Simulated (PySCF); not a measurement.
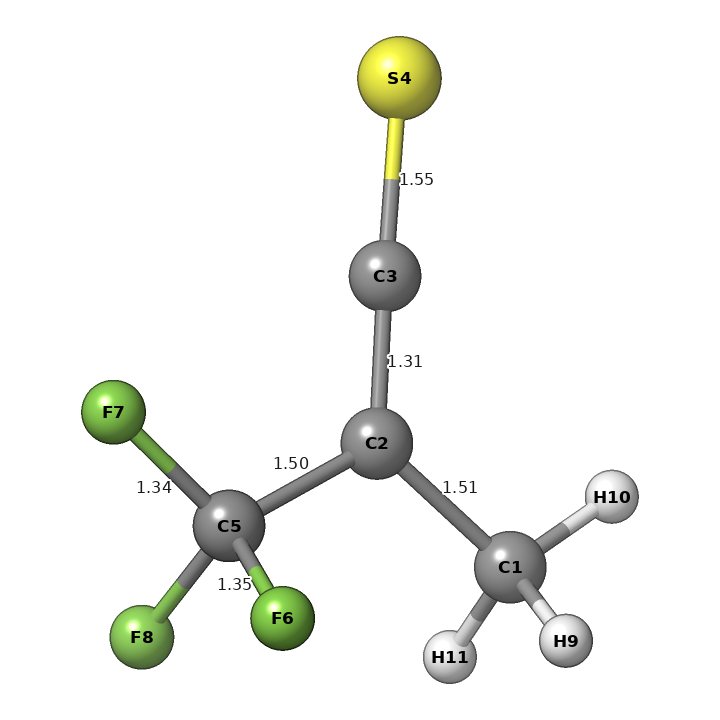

The numbers beside the sticks are distances in Å. Sticks don't show bond order. The computed structure is the end point of a GFN2-xTB optimisation. No frequency run is at hand to confirm it as a minimum.

Question: Assign a bond order to each marked bond.

Answer: C1–C2 single; C2–C3 double; C2–C5 single; C3–S4 double; C5–F6 single; C5–F7 single.

Question: Give the structure as SMILES.

Answer: CC(=C=S)C(F)(F)F

The TDDFT wB97X-D/def2-SVPD run behind this (11 atoms in its input) took 40 s on one thread (processor not recorded).
